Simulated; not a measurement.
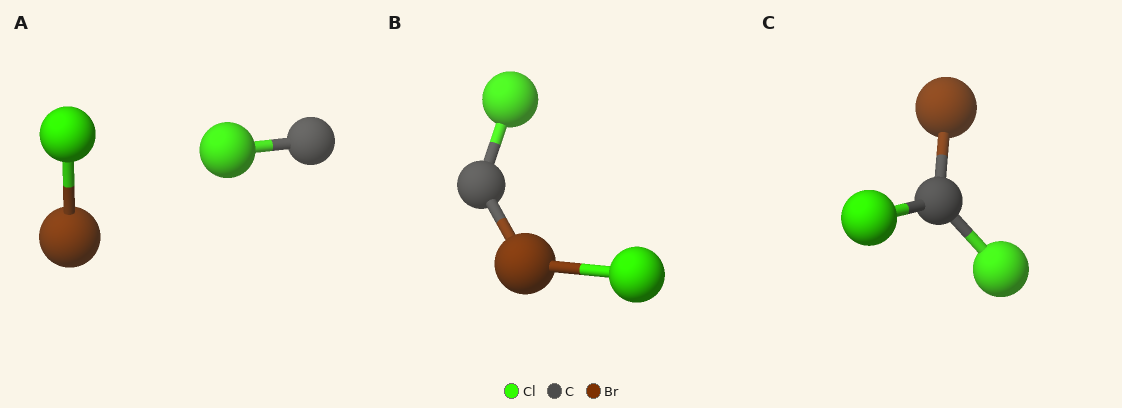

3 stationary structures of one formula. The species has charge +1 and is a spin singlet. Geometries: PBE0-D4/def2-TZVP. Electronic energies: RHF-CCSD(T) (frozen core)/def2-TZVPP, without zero-point energy. No frequency run is at hand to confirm each as a minimum.

Question: Rank them by energy, lowest first.

Answer: C is lowest (C2v); B lies 315.2 kJ/mol above it (Cs), A lies 380.3 kJ/mol above it (Cs).

Cost: 3 timed runs behind this (CCSD(T)/def2-TZVPP; inputs of 4 atoms) took 19 to 59 s of wall time each, on 2 threads of Arm Neoverse V2. The hosts were shared, so the times are rough. The program was a development build.
